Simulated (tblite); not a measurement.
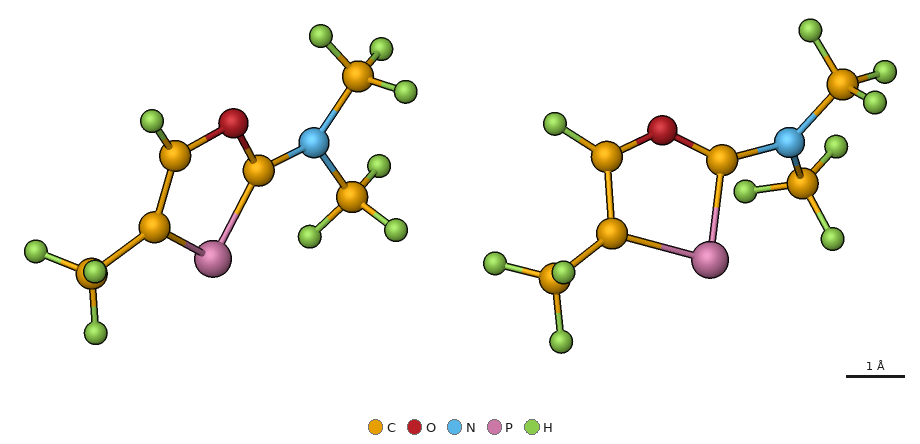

Two geometries of C6H10NOP, drawn at one scale. One is the start of a relaxation, the other its converged end. A ball-and-stick model, seen from a free direction.

These are results of GFN2-xTB geometry optimisation, gas phase in tblite 0.8.0, not measurements. 

Which of the two is the end point?

The left one is the relaxed one. After 121 geometry steps the energy has fallen by 245.2 kJ/mol. The largest move after the best rigid fit is that of an H atom, 1.50 Å. Largest moves by element: H 1.50 Å, P 1.03 Å, O 0.80 Å, C 0.78 Å, N 0.30 Å. Among the contacts that change: C–P 1.880 → 1.734 Å, C–P 1.914 → 1.785 Å, C–O 1.222 → 1.340 Å, C–O 1.258 → 1.355 Å. Among the angles between lasting bonds that change: O–C–N 140.3° → 116.9°, C–O–C 131.1° → 110.8°, O–C–P 100.7° → 115.6°. Groups turn about C–C by about 40°.

Cost: the GFN2-xTB geometry optimisation behind this (19 atoms in its input) took 0.82 s of wall time on one thread of Arm Neoverse V2, with a peak memory of 0.18 GiB. The host was shared, so the time is rough.
